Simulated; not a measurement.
A series of calculations on C$_{4}$H$_{10}$FO

### Relaxation

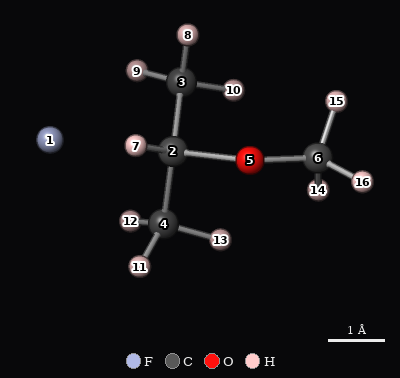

This is the input geometry for a relaxation of C₄H₁₀FO (charge −1) (started from a transition state, displaced along its imaginary mode). Style: ball-and-stick. Shown at a tilt.

All numbers below come from RKS PBE0-D4/def2-TZVPD.

The input:
```yaml
crystal:
  periodic: [false, false, false]
  atoms:
    - {symbol: F, position_ang: [-1.062928, 0.101057, 2.670562]}
    - {symbol: C, position_ang: [0.135926, 0.093479, 0.723717]}
    - {symbol: C, position_ang: [-0.863846, 1.136890, 0.282269]}
    - {symbol: C, position_ang: [-0.333138, -1.352566, 0.693780]}
    - {symbol: O, position_ang: [1.414016, 0.179761, -0.318847]}
    - {symbol: C, position_ang: [1.160821, 0.126949, -1.687758]}
    - {symbol: H, position_ang: [0.747970, 0.367119, 1.638700]}
    - {symbol: H, position_ang: [-0.391586, 2.119681, 0.354716]}
    - {symbol: H, position_ang: [-1.814498, 1.154622, 0.815152]}
    - {symbol: H, position_ang: [-1.039291, 0.914501, -0.774099]}
    - {symbol: H, position_ang: [0.294769, -1.981363, 1.322085]}
    - {symbol: H, position_ang: [-1.374698, -1.525637, 0.975006]}
    - {symbol: H, position_ang: [-0.185307, -1.645966, -0.352565]}
    - {symbol: H, position_ang: [0.428150, -0.641122, -1.969380]}
    - {symbol: H, position_ang: [0.805547, 1.079454, -2.121857]}
    - {symbol: H, position_ang: [2.078194, -0.126859, -2.251480]}
basis:
  gaussian: {orbitals: def2-TZVPD}
total_charge: -1
hamiltonian: {xc: pbe0, dispersion: d4}
relax: {f_tol: 0.005, max_steps: 200}
```

Launched with:
```bash
dft run in.yaml --threads 2 --pin off --events-out ev --progress --plain --max-ram 20480MiB --backend cuda --devices 0, --max-vram 18GiB
```

### What does the optimiser find from here?

F1 moves most after the best rigid fit: 1.15 Å. Largest moves by element: F 1.15 Å, H 0.67 Å, C 0.30 Å, O 0.11 Å. Some distances before and after: C2–O5 1.652 → 1.446 Å, C2–H7 1.134 → 1.094 Å, C3–H9 1.090 → 1.107 Å, C6–H16 1.106 → 1.094 Å. Among the angles between lasting bonds that change: C2–C4–H12 116.1° → 105.4°, C2–C4–H13 103.4° → 111.8°, O5–C2–H7 94.5° → 102.4°. Among other motions, groups turn about C2–C4 by about 30°. After 16 accepted moves (17 points after the start) the energy has fallen by 1.047 eV. Largest force component: 1.9 eV/Å at the start, 0.0049 eV/Å at the end. The line search rejected the trial step at point 8 of the run, counted from 0.

Final geometry:

```xyz
16

F    -2.1880   -0.1024    2.5271
C     0.3706    0.1402    0.5494
C    -0.7035    1.1801    0.3164
C    -0.2363   -1.2441    0.6200
O     1.4910    0.2421   -0.3586
C     1.1950    0.0170   -1.6995
H     0.8328    0.3507    1.5180
H    -0.2864    2.1927    0.3259
H    -1.4344    1.0344    1.1346
H    -1.2222    1.0225   -0.6361
H     0.5218   -2.0002    0.8507
H    -1.0063   -1.1866    1.4127
H    -0.7326   -1.5186   -0.3181
H     0.8026   -0.9935   -1.8829
H     0.4679    0.7383   -2.0996
H     2.1281    0.1271   -2.2600
```

After the run, drawn alike:

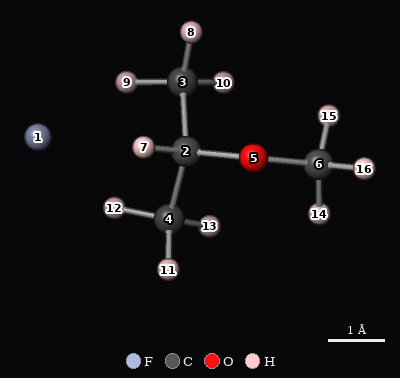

### Relaxation

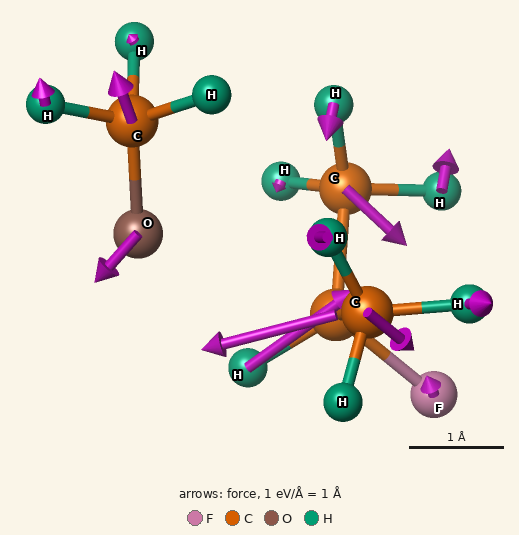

Starting geometry of C₄H₁₀FO (charge −1) (started from a transition state, displaced along its imaginary mode) with the computed forces as purple arrows. A ball-and-stick model, seen from a free direction.

Computed with RKS PBE0-D4/def2-TZVPD. Settings: force threshold 0.005 eV/Å; at most 200 steps.

**Is this structure relaxed? If not, where do the atoms go?**

It isn't relaxed: the largest force vector, on C atoms, is 1.52 eV/Å. The final displacements have little in common with the starting forces (cosine between the two patterns 0.17). An H atom moves most after the best rigid fit: 1.30 Å. Largest moves by element: H 1.30 Å, O 0.61 Å, C 0.60 Å, F 0.58 Å. Near-neighbour distances that change, for instance: C–F 1.476 → 1.424 Å, C–H 1.128 → 1.096 Å, C–O 1.309 → 1.340 Å, C–C 1.529 → 1.502 Å. Bond angles that change, for instance: C–C–H 118.3° → 105.7°, C–C–H 116.8° → 106.0°, C–C–H 102.2° → 110.3°. Among other motions, groups turn about C–C by about 35°. The energy falls by 14.7 kcal/mol in 24 accepted moves (25 points after the start). The largest force component goes from 1.4 to 0.0011 eV/Å. The line search rejected the trial step at point 11 of the run, counted from 0.

### Reaction

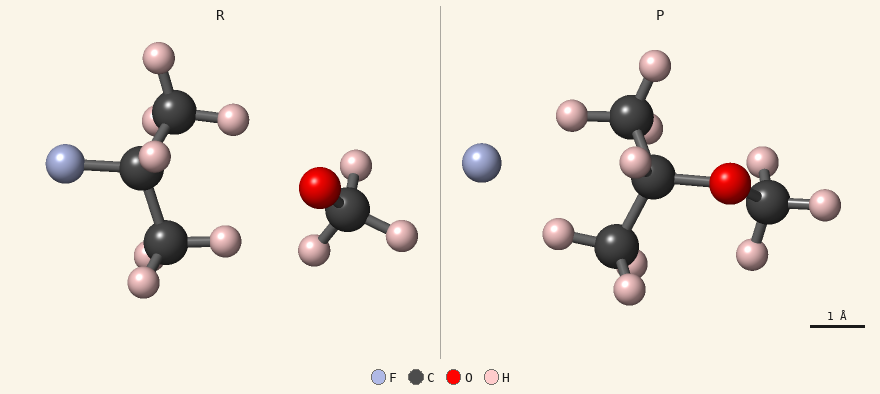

Reactant (R) and product (P) of one elementary step of C₄H₁₀FO (charge −1). Style: ball-and-stick. Shown at a tilt.

Stationary points at PBE0-D4/def2-TZVPD, single-point energies with CCSD(T)/CBS (def2-TZVPPD where no basis is named). The energies are electronic, without zero-point or thermal terms, and both ends are the minima reached downhill from the saddle, with any fragments still in contact. CCSD(T)/CBS stands for a frozen-core estimate: MP2 correlation extrapolated from def2-TZVPPD and def2-QZVPPD, CCSD(T) minus MP2 from the smaller set.

Q: Predict the saddle point between them and the barrier.

A: Counted by bonded pieces, R holds CH₃O + C₃H₇F and P holds C₄H₁₀O + F. From R over the saddle to P, a bond forms: C–O (3.37 → 2.02 → 1.45 Å). A bond breaks: C–F (1.42 → 1.88 → 3.24 Å). The saddle has one imaginary mode, 514i cm⁻¹. With CCSD(T)/CBS the barrier is 0.87 eV from R and 1.48 eV from P, and P lies 0.61 eV below R.

The saddle point in the same view, with dashed sticks for the bonds that form or break:

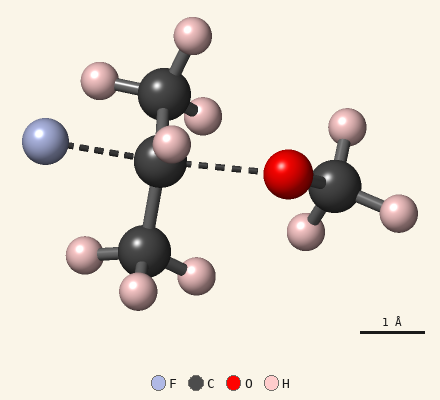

Wall time of the runs with 16 atoms in the input, where recorded: PBE0-D4/def2-TZVPD (2 runs), 41 to 68 s each; PBE0-D4/def2-TZVPD vibrational analysis (3 runs), 1.9 to 2.9 min each. They ran on one NVIDIA H100 GPU, with 2 threads (processor not recorded). The times give a sense of scale, and aren't a controlled comparison. Some GPUs were shared, so the times are rough. The program was a development build.
